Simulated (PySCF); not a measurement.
# C₇H₁₁Cl: NMR shielding calculation

System: C₇H₁₁Cl.
Method: GIAO PBE0/pcSseg-1 NMR shielding, non-relativistic, gas phase (PySCF 2.14.0).

The geometry comes from this level: GFN2-xTB. Figures and captions count atoms from 1; the log counts them from 0 in places.

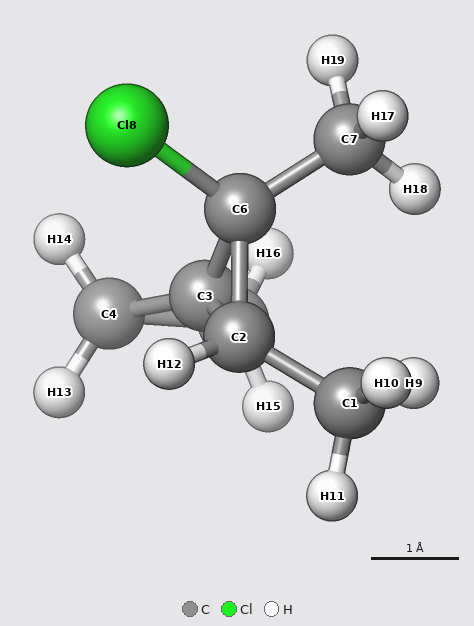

Fig. 1: The input geometry (ball-and-stick view, seen at a tilt; atoms are numbered from 1 in the order of the input). Bond lengths as drawn: C–C 1.48 to 1.52 Å, C–Cl 1.78 Å and C–H 1.08 to 1.09 Å.

Input:
```
{"job": {"kind": "nmr", "xc": "PBE0", "basis": "pcSseg-1"}, "charge": 0, "multiplicity": 1}
C     -1.512468    -1.343270    -0.450826
C     -0.275187    -0.615788    -0.919034
C      0.751852    -0.131812     0.041644
C      2.184841    -0.359047     0.330169
C      1.161444    -0.396251     1.440271
C     -0.079106     0.867809    -0.659870
C     -1.094217     1.718722     0.054139
Cl     0.713993     1.773404    -1.970265
H     -1.764714    -1.069889     0.570190
H     -2.359202    -1.112112    -1.094620
H     -1.339846    -2.417473    -0.484840
H      0.095636    -0.969886    -1.875685
H      2.630776    -1.289702     0.010962
H      2.855019     0.486459     0.278475
H      0.912035    -1.353678     1.874619
H      1.143120     0.421612     2.145939
H     -1.909426     1.984140    -0.616652
H     -1.498052     1.181119     0.907804
H     -0.626303     2.634893     0.410118
```

The first line tells a small driver script what to run in PySCF; the rest is the geometry in Å.

Run on 1 CPU thread, shared host.

Run as:
```bash
OMP_NUM_THREADS=1 python <driver script> task.json out
```

What the program printed:
```
coarse grid: 16048 points
cycle   1  E = -732.8758624701  dE =  1.194e+00  |g| = 4.136e-01  |ddm| = 3.956e+00
cycle   2  E = -732.8746391265  dE =  1.223e-03  |g| = 4.498e-01  |ddm| = 7.618e-01
cycle   3  E = -732.9227073648  dE = -4.807e-02  |g| = 5.606e-02  |ddm| = 3.964e-01
cycle   4  E = -732.9232884598  dE = -5.811e-04  |g| = 2.847e-02  |ddm| = 1.035e-01
cycle   5  E = -732.9234751945  dE = -1.867e-04  |g| = 6.588e-03  |ddm| = 3.882e-02
cycle   6  E = -732.9234856669  dE = -1.047e-05  |g| = 2.092e-03  |ddm| = 1.186e-02
cycle   7  E = -732.9234865405  dE = -8.736e-07  |g| = 5.483e-04  |ddm| = 2.873e-03
final grid: 149296 points
cycle   8  E = -732.9717108484  dE = -5.679e-05  |g| = 8.758e-03  |ddm| = 4.169e-02
cycle   9  E = -732.9717053190  dE =  5.529e-06  |g| = 9.766e-03  |ddm| = 1.848e-02
cycle  10  E = -732.9717298271  dE = -2.451e-05  |g| = 1.272e-03  |ddm| = 1.138e-02
cycle  11  E = -732.9717301573  dE = -3.302e-07  |g| = 3.508e-04  |ddm| = 1.951e-03
cycle  12  E = -732.9717301847  dE = -2.741e-08  |g| = 7.707e-05  |ddm| = 4.068e-04
cycle  13  E = -732.9717301860  dE = -1.313e-09  |g| = 2.165e-05  |ddm| = 1.332e-04
cycle  14  E = -732.9717301861  dE = -1.091e-10  |g| = 5.949e-06  |ddm| = 3.172e-05
```

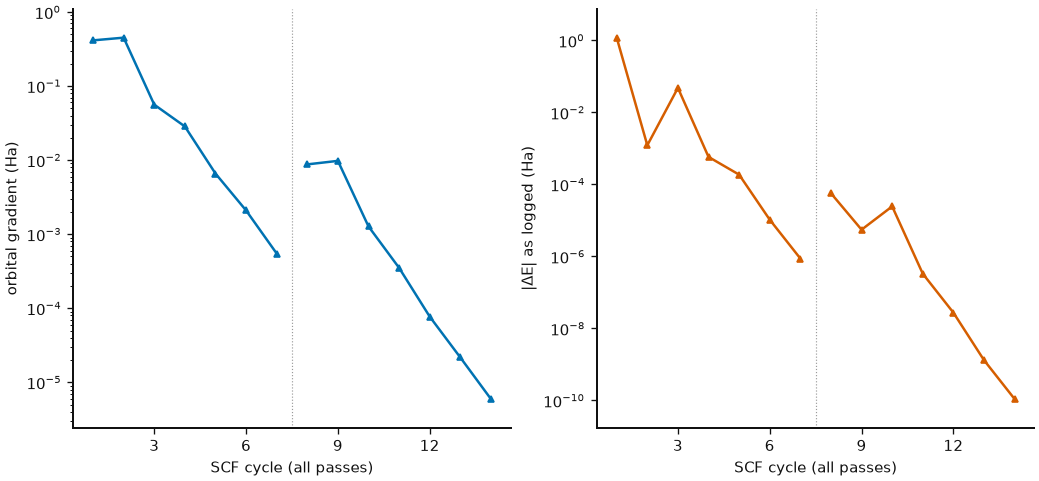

Fig. 2: Convergence of the self-consistent field: orbital gradient and size of the energy change against the SCF cycle. The dotted line marks the change from a coarse to the final integration grid. The first 7 cycles use a coarse grid, the final grid takes over at cycle 8, and the field converges after 14 cycles in all.

```
converged SCF energy = -732.9717301861

GIAO shielding tensors (ppm)
atom      isotropic    diamagn.    paramagn.     s11        s22        s33       span
  0 C      172.586     246.445     -73.859    159.473    168.599    189.684     30.211
  1 C      157.044     250.506     -93.463    122.016    156.204    192.911     70.895
  2 C      157.815     253.008     -95.193     95.717    181.770    195.957    100.240
  3 C      175.881     252.555     -76.674    150.069    174.442    203.132     53.064
  4 C      178.806     250.656     -71.850    155.414    175.731    205.273     49.858
  5 C      131.302     250.425    -119.123     94.835    105.536    193.535     98.699
  6 C      163.776     245.542     -81.766    141.898    161.788    187.641     45.743
  7 Cl     744.874    1147.978    -403.104    465.674    690.320   1078.628    612.953
  8 H       31.249      31.112       0.137     26.453     30.223     37.072     10.619
  9 H       30.057      29.283       0.774     24.951     27.730     37.490     12.539
 10 H       30.398      29.312       1.087     25.397     27.342     38.456     13.058
 11 H       30.229      32.899      -2.670     23.194     30.093     37.399     14.205
 12 H       30.815      31.021      -0.206     24.905     27.049     40.490     15.586
 13 H       30.579      31.061      -0.481     25.038     27.687     39.013     13.974
 14 H       30.944      30.882       0.062     25.328     27.071     40.431     15.103
 15 H       30.887      30.883       0.004     25.177     27.908     39.577     14.400
 16 H       29.772      29.246       0.526     25.795     26.851     36.669     10.874
 17 H       30.767      30.953      -0.186     25.427     29.291     37.583     12.157
 18 H       30.022      29.437       0.585     26.020     27.490     36.556     10.536
```

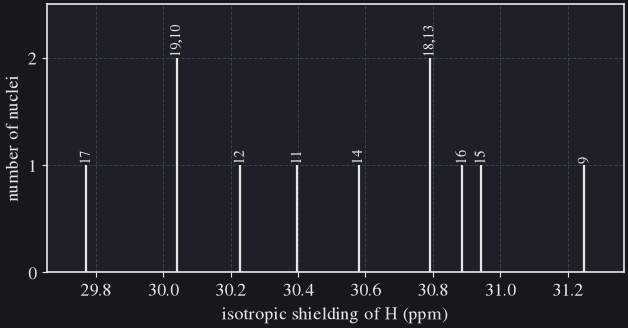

Fig. 3: Isotropic shieldings of the hydrogen nuclei in this fixed geometry, labelled by atom number; shielding grows to the right, so chemical shift grows to the left. The least shielded is H17 (29.8 ppm), the most shielded H9 (31.2 ppm).

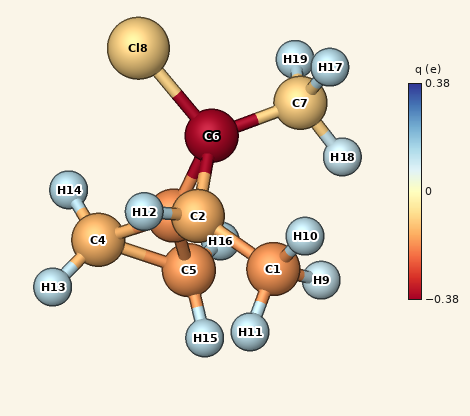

Fig. 4: Mulliken charges, as the colour of each atom (ball-and-stick view, seen at a tilt; atoms are numbered from 1 in the order of the input; Mulliken charges depend strongly on the basis). By element: C −0.37 to −0.10, Cl −0.09 and H +0.11 to +0.13 e.

Key numbers:

```tsv
quantity	value
outcome	converged
total energy	−732.971730 hartree
HOMO	−7.37 eV
LUMO	0.88 eV
dipole moment	2.24 D
isotropic shielding, C	131.3 to 178.8 ppm
isotropic shielding, Cl	744.9 ppm
isotropic shielding, H	29.8 to 31.2 ppm
wall time	28 s
peak memory	0.88 GiB
```

Hardware: one thread of Arm Neoverse V2. The machine was shared with other jobs.
